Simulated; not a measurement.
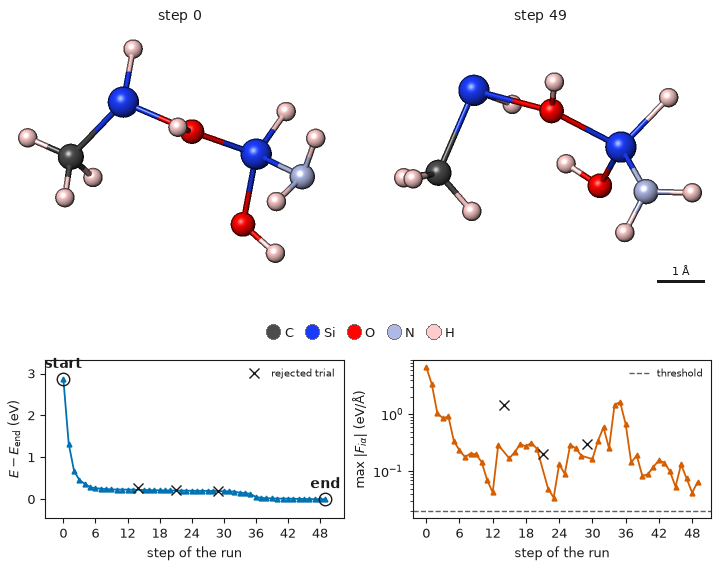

First and last geometry of a relaxation of CH9NO2Si2, with the history of the run. The picture is a ball-and-stick view, seen at a tilt.

The run was meant to prepare an end point of a later path (hydrogen shift) calculation, from a guessed geometry; whether the relaxed structure still is that end point isn't judged here.

Computed with an electronic-structure code, RKS PBE/6-31G*.

Input file:
```yaml
crystal:
  periodic: [false, false, false]
  atoms:
    - { symbol: C, position_ang: [-0.5568, -1.8576, 1.6112] }
    - { symbol: Si, position_ang: [0.6981, -1.5163, 0.3286] }
    - { symbol: O, position_ang: [0.3683, -0.2071, -0.6589] }
    - { symbol: Si, position_ang: [0.3688, 1.4308, -0.5252] }
    - { symbol: "N", position_ang: [-0.0822, 1.9512, -2.0869] }
    - { symbol: O, position_ang: [-1.0157, 1.8978, 0.3492] }
    - { symbol: H, position_ang: [-0.3457, -2.6925, 2.2076] }
    - { symbol: H, position_ang: [-1.542, -1.9606, 1.1246] }
    - { symbol: H, position_ang: [-0.6975, -0.9433, 2.321] }
    - { symbol: H, position_ang: [0.22047, -0.8544, -1.39324] }
    - { symbol: H, position_ang: [2.0029, -1.3153, 1.0155] }
    - { symbol: H, position_ang: [1.5562, 2.0648, -0.0429] }
    - { symbol: H, position_ang: [-0.8481, 1.3594, -2.4476] }
    - { symbol: H, position_ang: [0.7016, 1.8049, -2.6416] }
    - { symbol: H, position_ang: [-1.4616, 2.6446, -0.0147] }
basis:
  gaussian: { orbitals: "6-31G*" }
hamiltonian:
  xc: pbe
relax:
  f_tol: 0.02
  max_steps: 50
```

Command:
```bash
dft run input.yaml --threads 2 --pin off --max-ram 3072MiB --backend cpu --events-out ev --progress --plain --runs-dir out
```

> What do the curves and the structures tell?

The relaxation stopped without meeting its thresholds, so the last structure isn't shown to be converged. It used up its limit of 50 steps. The energy falls by 2.869 eV in 46 accepted moves (49 points after the start). Largest force component: 6.8 eV/Å at the start, 0.065 eV/Å at the end. The line search rejected the trial steps at points 14, 21, 29 of the run, counted from 0. The atom that moves furthest after the best rigid fit is H15 (2.62 Å). Largest moves by element: H 2.62 Å, O 0.90 Å, Si 0.75 Å, N 0.55 Å, C 0.48 Å. Near-neighbour distances that change, for instance: Si2–H10 1.906 → 2.561 Å, Si2–O3 1.673 → 2.064 Å, Si2–Si4 3.086 → 3.458 Å, C1–Si2 1.827 → 1.938 Å. Among the angles between lasting bonds that change: Si2–O3–H10 87.5° → 109.4°, O3–Si2–H11 109.9° → 89.1°, C1–Si2–O3 115.2° → 94.8°.

The PBE/6-31G* relaxation behind this (15 atoms in its input) lasted 3.3 min of wall time on 2 threads of AMD EPYC 7R43 (Zen 3), with a peak memory of 0.18 GiB. The host was shared, so the time is rough. The program was a development build.
